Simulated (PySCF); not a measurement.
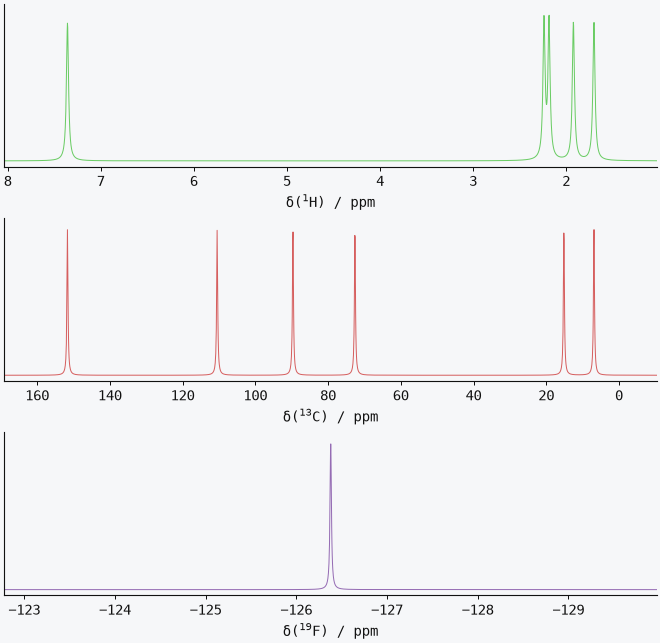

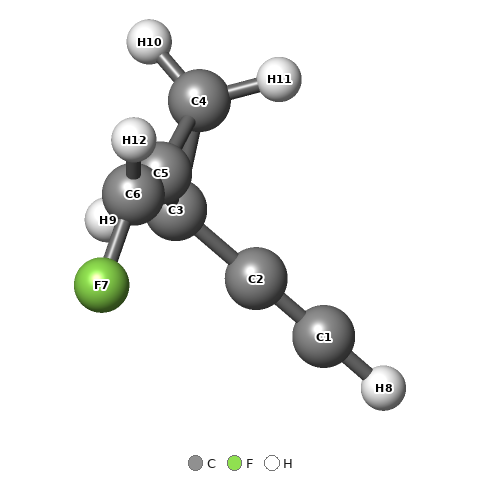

Spectrum and numbered structure of C₆H₅F, SMILES C#C[C@@H]1C/C1=C/F. GIAO shifts, PBE0/pcSseg-1 (IEF-PCM water), PySCF 2.14.0, at a PBE0-D3(BJ)/def2-SVP geometry (no frequency check), against TMS for ¹H, TMS for ¹³C and CFCl₃ for ¹⁹F computed at the same level (¹⁹F: this reference is a hard case for the method, so all values can be off together by tens of ppm, and differences between signals are safer). fully decoupled, line heights follow the number of nuclei, widths are arbitrary (no quadrupolar broadening); values of one conformer, averaged over methyl-type rotors and exact or near symmetry.

### Which atoms give which ¹H line?

```tsv
δ (ppm)	nuclei	atoms
7.36	1	H12
2.24	1	H9
2.18	1	H8
1.92	1	H10
1.70	1	H11
```

The order of signals that lie close, as those under 0.08 ppm apart, is within the error of the method.

### Which ¹³C nuclei are the least shielded, and which the most?

Least shielded: C6 at 151.7 ppm. Most shielded: C3 at 6.9 ppm.

### Where does the ¹⁹F line lie?

At −126.4 ppm (F7).

Timing: the PBE0/pcSseg-1 NMR shielding run behind this (12 atoms in its input) took 6.4 s of wall time on one thread of AMD EPYC 9R45, with a peak memory of 0.78 GiB. The host was shared with other jobs, which can slow a run.
